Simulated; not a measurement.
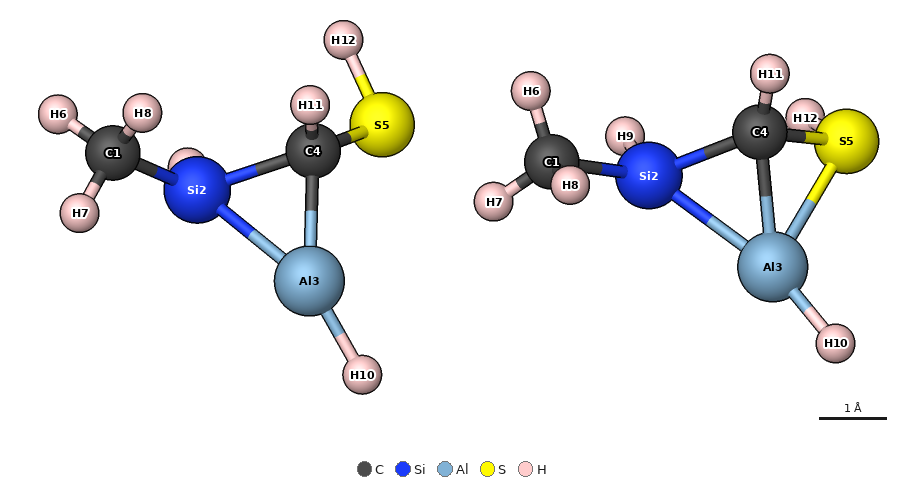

Two geometries of C$_{2}$H$_{7}$AlSSi, drawn at one scale. One is the start of a relaxation, the other its converged end. A ball-and-stick model, seen from a free direction.

Level of theory: RKS revPBE/def2-SVP. Set-up: no spin polarisation; force threshold 0.015 eV/Å; at most 40 steps.

Which geometry has the lower energy?

Answer. The right one is the relaxed one. The run was meant to prepare an end point of a later path (torsion) calculation, from a guessed geometry; whether the relaxed structure still is that end point isn't judged here. The atom that moves furthest after the best rigid fit is H12 (1.38 Å). By element the largest moves are H 1.38 Å, Al 0.55 Å, S 0.45 Å, C 0.39 Å, Si 0.22 Å. Some distances before and after: Al3–S5 3.164 → 2.416 Å, C1–Si2 1.800 → 1.904 Å, C4–S5 1.745 → 1.835 Å, Si2–H9 1.444 → 1.520 Å. Among the angles between lasting bonds that change: Al3–C4–S5 114.7° → 76.8°, Al3–C4–H11 112.9° → 147.4°, Si2–Al3–H10 145.9° → 163.2°. Among other motions, torsion angles change about C4–S5 by about 50°, C1–Si2 by about 50°. After 15 accepted moves (17 points after the start) the energy has fallen by 32.4 kcal/mol. Largest force component: 2.4 eV/Å at the start, 0.0052 eV/Å at the end. The line search rejected the trial steps at points 11, 16 of the run, counted from 0. The run took 87 s on 2 threads of Arm Neoverse N1 (shared host), peak memory 0.16 GiB.
